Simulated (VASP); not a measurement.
## NiO: structure and properties in VASP

Aim: relax NiO, then compute properties on the relaxed cell. The steps: magnetic order: ferromagnetic, magnetic order: antiferromagnetic, q = (0, 0, 1/2), magnetic order: antiferromagnetic, q = (1/2, 1/2, 0), the orders side by side, full relaxation (PBE + D3(BJ) + U), density, ELF and potential (PBE + D3(BJ) + U), band structure (PBE + D3(BJ) + U), density of states (PBE + D3(BJ) + U), vibrations at Γ (PBE + D3(BJ) + U), optical spectrum (PBE + D3(BJ) + U), core levels (PBE + D3(BJ) + U) and a single point (PBE + D3(BJ) + U), changed input. The start is a cell from a database of measured crystal structures.

Program: VASP 6.6.1. Level of theory: PBE with D3(BJ), DFT+U (Ni d 5 eV), spin-polarised from a ferromagnetic start (one magnetic atom a cell); plane waves and PAW (Ni, O), in the first sound run; inputs show where later runs differ. Results are calculated unless marked as measured.

**1. Set-up**

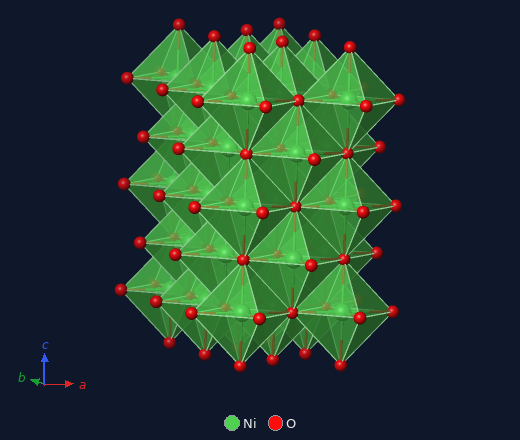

The starting structure, seen slightly off an axis (nickel green, oxygen red). 1×2×2 cells are drawn. This picture shows the conventional cell, with its axes. Some periodic images of atoms are drawn too.

**2. Magnetic order: ferromagnetic**

The properties of a magnet depend on its order, so a few collinear patterns are compared first on the cell as listed, beginning with all moments parallel. PBE, the usual starting point, adds the gradient of the density. A dispersion term adds the long-range attraction that semilocal functionals lack. D3 with Becke-Johnson damping keeps a finite attraction at short range. A Hubbard U penalises fractional filling of the localised shell, which semilocal functionals favour.

Contents of INCAR:

```
SYSTEM = NiO
PREC = Accurate
ENCUT = 520
EDIFF = 1E-06
NELM = 100
ISMEAR = 0
SIGMA = 0.05
LREAL = .FALSE.
ALGO = Normal
GGA = PE
IVDW = 12
NBANDS = 16
ISPIN = 2
MAGMOM = 1 0
LDAU = .TRUE.
LDAUTYPE = 2
LDAUL = 2 -1
LDAUU = 5 0
LDAUJ = 0 0
LDAUPRINT = 1
LASPH = .TRUE.
LMAXMIX = 4
LORBIT = 11
LWAVE = .FALSE.
LCHARG = .FALSE.
KPAR = 4
ISIF = 2
```

Contents of POSCAR:

```
NiO
1.0
    0.0000000000      2.0859016414      2.0859016414
    2.0859016414      0.0000000000      2.0859016414
    2.0859016414      2.0859016414      0.0000000000
Ni O
1 1
Direct
    0.0000000000      0.0000000000      0.0000000000
    0.5000000000      0.5000000000      0.5000000000
```

Contents of KPOINTS:

```
Automatic mesh
0
Gamma
9 9 9
0 0 0
```

Potentials, in the order of the species: Ni and O (PBE family, release 64).

Run with:

```bash
$ mpirun -np 4 vasp_std
```

Log:

```text
[banner, memory and clock lines left out]
running    4 mpi-ranks, on    1 nodes
 distrk:  each k-point on    1 cores,    4 groups
 distr:  one band on    1 cores,    1 groups

 POSCAR found type information on POSCAR NiO
 POSCAR found :  2 types and       2 ions
 LDA part: xc-table for (Slater+PW92), standard interpolation
 POSCAR, INCAR and KPOINTS ok, starting setup
 FFT: planning ... GRIDC
 FFT: planning ... GRID_SOFT
 FFT: planning ... GRID
 WAVECAR not read
 entering main loop
       N       E                     dE             d eps       ncg     rms          rms(c)
DAV:   1     0.817404283935E+02    0.81740E+02   -0.75728E+03  2328   0.127E+03
DAV:   2    -0.549186264542E+01   -0.87232E+02   -0.76428E+02  2432   0.252E+02
DAV:   3    -0.990964899247E+01   -0.44178E+01   -0.43282E+01  2672   0.607E+01
DAV:   4    -0.994486328224E+01   -0.35214E-01   -0.35204E-01  2760   0.530E+00
DAV:   5    -0.994545909810E+01   -0.59582E-03   -0.59581E-03  2672   0.685E-01    0.170E+01
DAV:   6    -0.997674709439E+01   -0.31288E-01   -0.14238E+01  2704   0.746E+01    0.186E+01
DAV:   7    -0.100850392531E+02   -0.10829E+00   -0.12216E+00  2480   0.285E+01    0.913E+00
DAV:   8    -0.102523158491E+02   -0.16728E+00   -0.20332E-01  2760   0.435E+00    0.558E+00
DAV:   9    -0.103302002691E+02   -0.77884E-01   -0.44004E-02  2760   0.665E+00    0.433E-01
DAV:  10    -0.103345346973E+02   -0.43344E-02   -0.21418E-02  3144   0.210E+00    0.326E-01
DAV:  11    -0.103345882071E+02   -0.53510E-04   -0.23335E-03  2952   0.974E-01    0.107E-01
DAV:  12    -0.103347893602E+02   -0.20115E-03   -0.14976E-04  2560   0.297E-01    0.444E-02
DAV:  13    -0.103348308959E+02   -0.41536E-04   -0.52032E-05  3296   0.147E-01    0.159E-02
DAV:  14    -0.103348347058E+02   -0.38099E-05   -0.16072E-05  2888   0.444E-02    0.566E-03
DAV:  15    -0.103348348001E+02   -0.94240E-07   -0.80420E-07  1664   0.140E-02
   1 F= -.10867471E+02 E0= -.10867471E+02  d E =-.265933E-22  mag=     2.0000
```

It took 5.4 s on 4 MPI ranks of Intel Xeon 6975P-C (Granite Rapids), shared host; peak memory 0.62 GiB; 18 s of CPU time.

The logs omit lines about the potential files and the build; timing stands in the text.

Parts of OUTCAR (step 2):

```text
ion  position               nearest neighbor table
   1  0.000  0.000  0.000-   2 2.09   2 2.09   2 2.09   2 2.09   2 2.09   2 2.09
   2  0.500  0.500  0.500-   1 2.09   1 2.09   1 2.09   1 2.09   1 2.09   1 2.09

  LATTYP: Found a face centered cubic cell.
 ALAT       =     4.1718032828

 Subroutine GETGRP returns: Found 48 space group operations
 (whereof 48 operations were pure point group operations)

The static configuration has the point symmetry O_h .

 Found     35 irreducible k-points:

   k-points           NKPTS =     35   k-points in BZ     NKDIM =     35   number of bands    NBANDS=     16

   dimension x,y,z NGX =    24 NGY =   24 NGZ =   24
   dimension x,y,z NGXF=    48 NGYF=   48 NGZF=   48

   ENCUT  =  520.0 eV  38.22 Ry    6.18 a.u.   5.48  5.48  5.48*2*pi/ulx,y,z

   NELECT =      16.0000    total number of electrons

 k-points in reciprocal lattice and weights: Automatic mesh
   0.00000000  0.00000000  0.00000000       0.001
   0.11111111  0.00000000  0.00000000       0.011
   0.22222222  0.00000000  0.00000000       0.011
   0.33333333  0.00000000  0.00000000       0.011
   0.44444444  0.00000000  0.00000000       0.011
   0.11111111  0.11111111  0.00000000       0.008
   0.22222222  0.11111111  0.00000000       0.033
   0.33333333  0.11111111  0.00000000       0.033
   0.44444444  0.11111111  0.00000000       0.033
[...]
-0.33333333  0.44444444  0.11111111       0.033
  -0.33333333  0.44444444  0.22222222       0.033

atom =   1  type =  1  l = 2

 onsite density matrix

spin component  1

  0.9802  0.0000 -0.0000 -0.0000  0.0000
  0.0000  0.9802  0.0000  0.0000  0.0000
 -0.0000  0.0000  1.0319  0.0000  0.0000
 -0.0000  0.0000  0.0000  0.9802  0.0000
  0.0000  0.0000  0.0000  0.0000  1.0319

spin component  2

  0.9782  0.0000 -0.0000 -0.0000  0.0000
  0.0000  0.9782  0.0000  0.0000  0.0000
 -0.0000  0.0000  0.1549  0.0000  0.0000
 -0.0000  0.0000  0.0000  0.9782  0.0000
  0.0000  0.0000  0.0000  0.0000  0.1549

 occupancies and eigenvectors

  o =  0.1549  v =  0.0000  0.0000  0.0000  0.0000  0.0000  0.0000 -0.0000 -0.0100 -0.0000  1.0000      0.0000  0.0000  0.0000  0.0000  0.0000  0.0000  0.0000  0.0000  0.0000  0.0000
  o =  0.1549  v =  0.0000  0.0000  0.0000  0.0000  0.0000  0.0000 -0.0000  1.0000  0.0000  0.0100      0.0000  0.0000  0.0000  0.0000  0.0000  0.0000  0.0000  0.0000  0.0000  0.0000
  o =  0.9782  v =  0.0000  0.0000  0.0000  0.0000  0.0000  0.0000  0.9932  0.0000  0.1161  0.0000      0.0000  0.0000  0.0000  0.0000  0.0000  0.0000  0.0000  0.0000  0.0000  0.0000
  o =  0.9782  v =  0.0000  0.0000  0.0000  0.0000  0.0000  1.0000  0.0000  0.0000  0.0000  0.0000      0.0000  0.0000  0.0000  0.0000  0.0000  0.0000  0.0000  0.0000  0.0000  0.0000
  o =  0.9782  v =  0.0000  0.0000  0.0000  0.0000  0.0000  0.0000 -0.1161 -0.0000  0.9932 -0.0000      0.0000  0.0000  0.0000  0.0000  0.0000  0.0000  0.0000  0.0000  0.0000  0.0000
  o =  0.9802  v =  0.0000  0.5753 -0.0000 -0.8180  0.0000  0.0000  0.0000  0.0000  0.0000  0.0000      0.0000  0.0000  0.0000  0.0000  0.0000  0.0000  0.0000  0.0000  0.0000  0.0000
  o =  0.9802  v =  0.0000  0.8180  0.0000  0.5753 -0.0000  0.0000  0.0000  0.0000  0.0000  0.0000      0.0000  0.0000  0.0000  0.0000  0.0000  0.0000  0.0000  0.0000  0.0000  0.0000
  o =  0.9802  v =  1.0000  0.0000  0.0000  0.0000  0.0000  0.0000  0.0000  0.0000  0.0000  0.0000      0.0000  0.0000  0.0000  0.0000  0.0000  0.0000  0.0000  0.0000  0.0000  0.0000
  o =  1.0319  v =  0.0000  0.0000 -0.0049  0.0000  1.0000  0.0000  0.0000  0.0000  0.0000  0.0000      0.0000  0.0000  0.0000  0.0000  0.0000  0.0000  0.0000  0.0000  0.0000  0.0000
  o =  1.0319  v =  0.0000  0.0000  1.0000 -0.0000  0.0049  0.0000  0.0000  0.0000  0.0000  0.0000      0.0000  0.0000  0.0000  0.0000  0.0000  0.0000  0.0000  0.0000  0.0000  0.0000

 average (electrostatic) potential at core
       1 -84.3068       2 -67.4995

 E-fermi :   7.3489

 spin component 1
 k-point     1 :       0.0000    0.0000    0.0000
  band No.  band energies     occupation
    ...
      5       2.5014      1.00000
      6       2.5015      1.00000
      7       5.3594      1.00000
      8       5.3594      1.00000
      9       5.3594      1.00000
     10       9.6064      0.00000
     11      25.2521      0.00000
     12      25.2522      0.00000
     13      25.2522      0.00000
     14      25.8778      0.00000
    ...

 k-point     2 :       0.1111    0.0000    0.0000
  band No.  band energies     occupation
    ...
      5       2.5352      1.00000
      6       2.5352      1.00000
      7       4.7414      1.00000
      8       5.6198      1.00000
      9       5.6198      1.00000
     10      10.4719      0.00000
     11      22.6382      0.00000
     12      25.1247      0.00000
     13      25.1247      0.00000
     14      27.8263      0.00000
    ...

 k-point     3 :       0.2222    0.0000    0.0000
  band No.  band energies     occupation
    ...
      5       2.6824      1.00000
      6       2.6825      1.00000
      7       4.1313      1.00000
      8       6.1754      1.00000
      9       6.1754      1.00000
     10      12.0168      0.00000
     11      20.2030      0.00000
     12      24.1296      0.00000
     13      24.1296      0.00000
     14      28.0475      0.00000
    ...

 k-point     4 :       0.3333    0.0000    0.0000
  band No.  band energies     occupation
    ...
      5       2.8859      1.00000
      6       2.8859      1.00000
      7       4.0935      1.00000
      8       6.7053      1.00000
      9       6.7054      1.00000
     10      13.1967      0.00000
     11      18.6229      0.00000
     12      22.8082      0.00000
     13      22.8082      0.00000
     14      27.9746      0.00000
    ...

 k-point     5 :       0.4444    0.0000    0.0000
  band No.  band energies     occupation
    ...
      5       3.0278      1.00000
      6       3.0279      1.00000
      7       4.2046      1.00000
      8       7.0176      1.00000
      9       7.0177      1.00000
     10      13.5906      0.00000
     11      18.0848      0.00000
     12      22.0163      0.00000
     13      22.0163      0.00000
     14      28.0863      0.00000
    ...

 k-point     6 :       0.1111    0.1111    0.0000
  band No.  band energies     occupation
    ...
      5       2.4696      1.00000
      6       2.4696      1.00000
      7       5.0791      1.00000
      8       5.3715      1.00000
      9       5.3715      1.00000
     10      10.7817      0.00000
     11      22.6729      0.00000
     12      24.7328      0.00000
     13      24.7328      0.00000
     14      25.9700      0.00000
    ...

 Edisp (eV)   -0.53264

  Total       0.16940     0.16940     0.16940    -0.00000     0.00000    -0.00000
  in kB      14.95221    14.95221    14.95221    -0.00000     0.00000    -0.00000
  external pressure =       14.95 kB  Pullay stress =        0.00 kB

  energy-cutoff  :      520.00
  volume of cell :       18.15
      direct lattice vectors                 reciprocal lattice vectors
     0.000000000  2.085901641  2.085901641    -0.239704495  0.239704495  0.239704495
     2.085901641  0.000000000  2.085901641     0.239704495 -0.239704495  0.239704495
     2.085901641  2.085901641  0.000000000     0.239704495  0.239704495 -0.239704495

 POSITION                                       TOTAL-FORCE (eV/Angst)
 -----------------------------------------------------------------------------------
      0.00000      0.00000      0.00000         0.000000     -0.000000     -0.000000
      2.08590      2.08590      2.08590        -0.000000      0.000000      0.000000
 -----------------------------------------------------------------------------------
    total drift:                                0.000000     -0.000000     -0.000000

  FREE ENERGIE OF THE ION-ELECTRON SYSTEM (eV)
  ---------------------------------------------------
  free  energy   TOTEN  =       -10.8674705673 eV

  energy  without entropy=      -10.8674705673  energy(sigma->0) =      -10.86747057

 total charge
# of ion       s       p       d       tot
------------------------------------------
    1        0.344   0.426   8.222   8.992
    2        1.548   3.480   0.000   5.029
--------------------------------------------------
tot          1.892   3.906   8.222  14.021

 magnetization (x)
# of ion       s       p       d       tot
------------------------------------------
    1        0.011   0.014   1.758   1.783
    2        0.020   0.181   0.000   0.202
--------------------------------------------------
tot          0.032   0.195   1.758   1.985

[... 6 further parts left out ...]
```

The gap is read on the k-mesh alone, so it is an upper bound where the band edges lie off the mesh. Direct gaps are counted within one spin. The valence top and the conduction bottom belong to opposite spins.

Numbers from this step:

| Property | Result |
| --- | --- |
| SCF cycles | 15 |
| electrons | 16 |
| bands | 16 |
| irreducible k-points | 35 |
| symmetry operations | 48 |
| free energy (TOTEN) | -10.87 eV |
| Fermi energy | 7.349 eV |
| pressure | 1.495 GPa |
| moment of the cell, from the last line of the log | 2 μB |
| metallic | no |
| valence top at k | 0.4444, 0, 0 |
| conduction bottom at k | 0, 0, 0 |
| least direct gap on the k-mesh, within one spin | 3.160 eV |
| gap on the k-mesh | 1.917 eV |

Spin moment in the PAW sphere by atom:

| atom | spin moment in the PAW sphere (μB) |
| --- | --- |
| Ni1 | 1.78 |
| O2 | 0.20 |

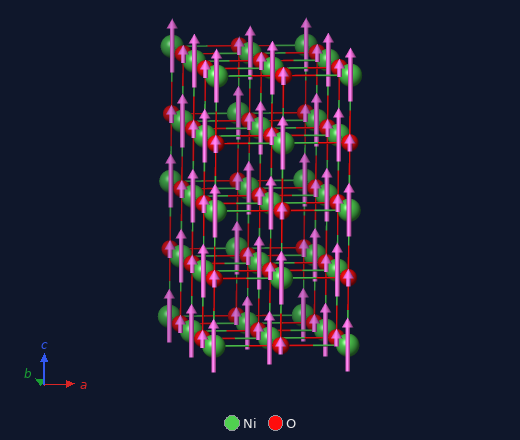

Spin moment in the PAW sphere as arrows, the longest 1.78 μB. Up and down stand for the sign. Arrows give size and sign along the axis of quantisation, drawn up and down the page. Each arrow also spans its atom, so small moments look longer than they are. 1×2×2 conventional cells are drawn. Some periodic images of atoms are drawn too.

The run ends ferromagnetic with a largest moment of 1.78 μB, and the mesh shows a gap of 1.92 eV.

(Continued in part 2 of 10.)

[Lines on the potential files, build, host, timing and source positions are cut from VASP's logs without a mark.]

[Logs are printed without paths, hosts, clocks, repeated set-up lines and the standing remarks that a program may print on its own settings, such as how far it seeks lower states.]

[Hosts, paths, dates, database ids (printed as entryN), source tags and the programs' standing remarks are cut or masked in the printed files.]

[A measured line is paired with the nearest computed mode of its activity, which favours agreement.]

[In band tables of VASP the shares of atoms and orbitals are scaled to a sum of 1 inside the atoms' spheres.]
